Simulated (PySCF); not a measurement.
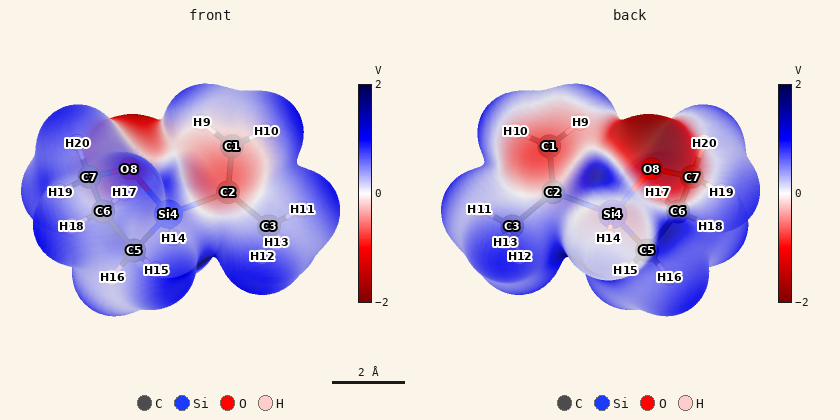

The picture shows: C$_{6}$H$_{12}$OSi. The electrostatic potential painted on the density surface at 0.004 e/bohr³, seen from the front and from behind; the colour scale runs from red (negative) to blue (positive).

Geometry: PBE0-D3(BJ)/def2-SVP.

Theory: PySCF, PBE0/pcSseg-1, SCF density, gas phase, non-relativistic.

```
atom    x (Å)    y (Å)    z (Å)
   C  -1.7998  -1.0823   1.1699
   C  -1.6419  -0.1461   0.2233
   C  -2.6622   0.9221  -0.0460
  Si  -0.0741  -0.1885  -0.7979
   C   1.2286   1.1066  -0.3486
   C   2.1043   0.2895   0.6133
   C   2.1547  -1.1448   0.0837
   O   0.8627  -1.5188  -0.3548
   H  -1.0415  -1.8542   1.3327
   H  -2.6936  -1.1157   1.8063
   H  -3.5366   0.8289   0.6164
   H  -2.2363   1.9304   0.0953
   H  -3.0187   0.8799  -1.0891
   H  -0.4177  -0.2119  -2.2533
   H   0.8419   2.0303   0.1063
   H   1.7938   1.3935  -1.2520
   H   1.6406   0.2824   1.6144
   H   3.1179   0.7064   0.7288
   H   2.8713  -1.2180  -0.7576
   H   2.4872  -1.8544   0.8586
```

Q: Which sites attract a positive test charge, and which a negative one?

A: A positive charge is drawn to the negative regions and a negative charge to the positive ones. The most negative region (about −1.9 V) lies over O8, the most positive (about +1.8 V) over Si4. O8 is a likely acceptor of a hydrogen bond.

Q: What dipole moment does the calculation give?

A: Its dipole moment is 1.76 D.

Time and hardware: the PBE0/pcSseg-1 NMR shielding run behind this (20 atoms in its input) took 86 s of wall time on one thread of Arm Neoverse N1, with a peak memory of 0.95 GiB. The host was shared, so the time is rough.
